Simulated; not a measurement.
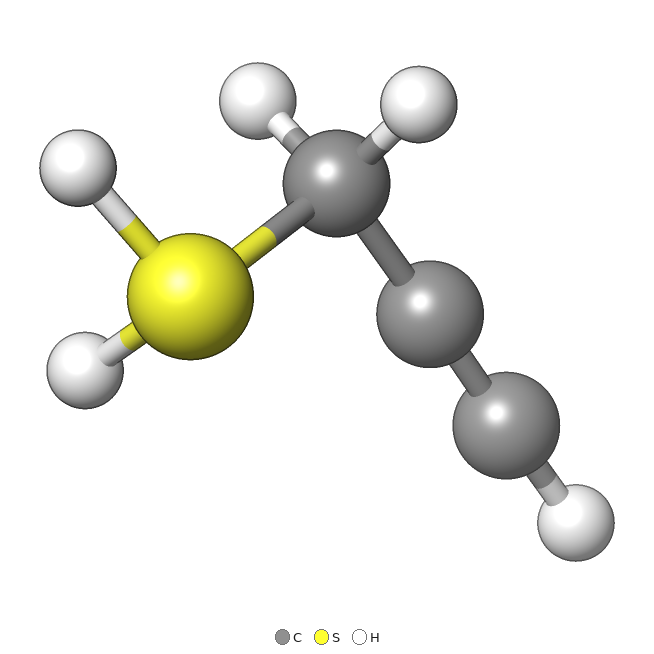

Charge +1, singlet. Computed geometry: PBE0-D4/def2-TZVP optimisation. No frequency run is at hand to confirm it as a minimum. Level of theory: RKS PBE0-D4/def2-TZVPP.

### Estimate the dispersion correction.

−11.7 kJ/mol.

### Give the HOMO–LUMO gap at this level.

6.45 eV.

### Estimate the HOMO energy (Kohn–Sham orbital).

−12.92 eV.

The PBE0-D4/def2-TZVPP run behind this (9 atoms in its input) took 3 s of wall time on 2 threads of Arm Neoverse V1. The host was shared with other jobs. The program was a development build.
